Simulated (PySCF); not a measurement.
Al$_{2}$Cl$_{4}$HN

```yaml
atoms:
  - { symbol: Al, position_ang: [-0.8446, -0.7447, 1.0579] }
  - { symbol: Cl, position_ang: [-1.9774, -1.8447, 2.3939] }
  - { symbol: Cl, position_ang: [-0.6455, 1.4094, 1.2480] }
  - { symbol: N, position_ang: [0.1310, -0.9396, -0.3666] }
  - { symbol: Al, position_ang: [0.6971, 0.7390, -0.8006] }
  - { symbol: Cl, position_ang: [-0.2211, 1.7191, -2.4171] }
  - { symbol: Cl, position_ang: [2.6452, 1.3471, -0.2975] }
  - { symbol: H, position_ang: [0.3535, -1.7713, -0.9017] }
```

Geometry: PBE0-D3(BJ)/def2-SVP.

Computed with PBE0/pcSseg-1 Al:pcSseg-2, SCF density, gas phase, non-relativistic (PySCF).

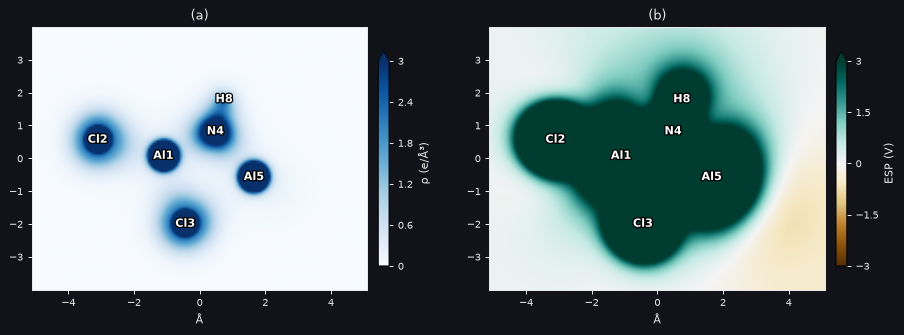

Figure 1. (a) electron density; (b) molecular electrostatic potential on the plane of atoms Cl2, Al1 and Cl3.

Question: What do the fields say about this system?

Answer: The plane passes through Al, Cl, N and H nuclei.
Al–N (1.74 Å): the density is about 0.94 e/Å³ at the midpoint.
Al–Cl (2.07 Å): ρ at the midpoint is about 0.81 e/Å³.
N–H (1.01 Å): the density is about 2.8 e/Å³ at the midpoint.
Al–N (1.82 Å): ρ at the midpoint is about 0.82 e/Å³.
Al–Cl (2.17 Å): the density is about 0.68 e/Å³ at the midpoint.
In this plane, outside the dense part of the molecule, the potential is most negative (−0.7 V) near Cl7, which lies off the plane.

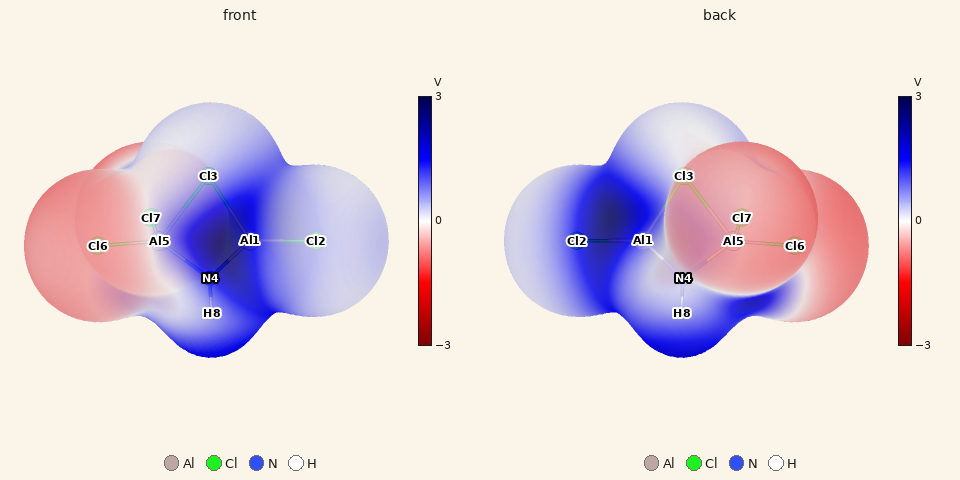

Figure 2. The molecular electrostatic potential painted on the density surface at 0.001 e/bohr³, seen from the front and from behind; red is negative and blue positive.

Question: Which sites attract a positive test charge, and which a negative one?

Answer: A positive charge is drawn to the negative regions and a negative charge to the positive ones. The most negative region (about −0.8 V) lies over Cl6 and Cl7, the most positive (about +2.7 V) over Al1.

Cost: the PBE0/pcSseg-1 Al:pcSseg-2 NMR shielding run behind this (8 atoms in its input) took 19 s on one thread of AMD EPYC 9R45, with a peak memory of 1.1 GiB. The host was shared, so the time is rough.
